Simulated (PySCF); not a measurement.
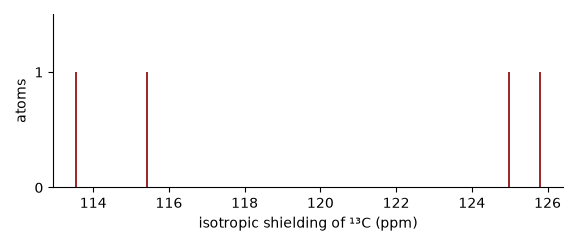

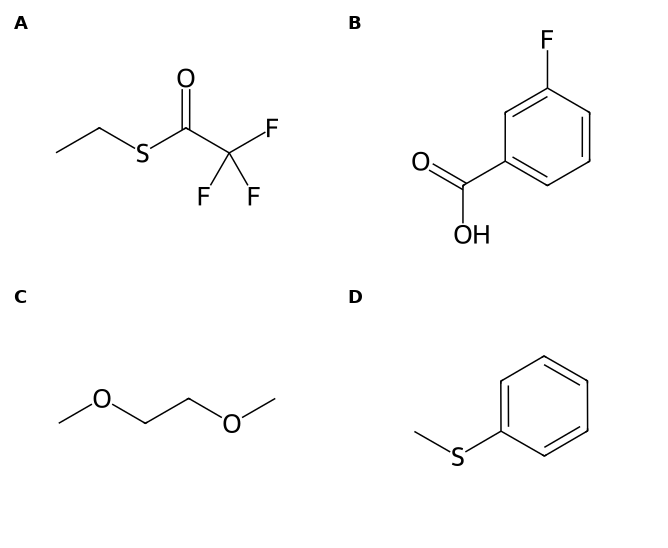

The sticks are computed shieldings of one of the molecules, for one fixed geometry (PBE0-D3(BJ)/def2-SVP) with near-equal lines merged to their mean. Low shielding means a high chemical shift. Method: GIAO ωB97X-D/pcSseg-1 NMR shielding, non-relativistic, IEF-PCM chloroform (PySCF 2.14.0).

Match the spectrum to a structure.

C, `COCCOC`. Its 4 C atoms give lines at 113.6, 115.4, 125.0, 125.8 ppm.

Run times: 4 timed runs behind this (wB97X-D/pcSseg-1 NMR shielding; inputs of 14 to 16 atoms) took 14 to 39 s of wall time each, on one thread (processor not recorded).
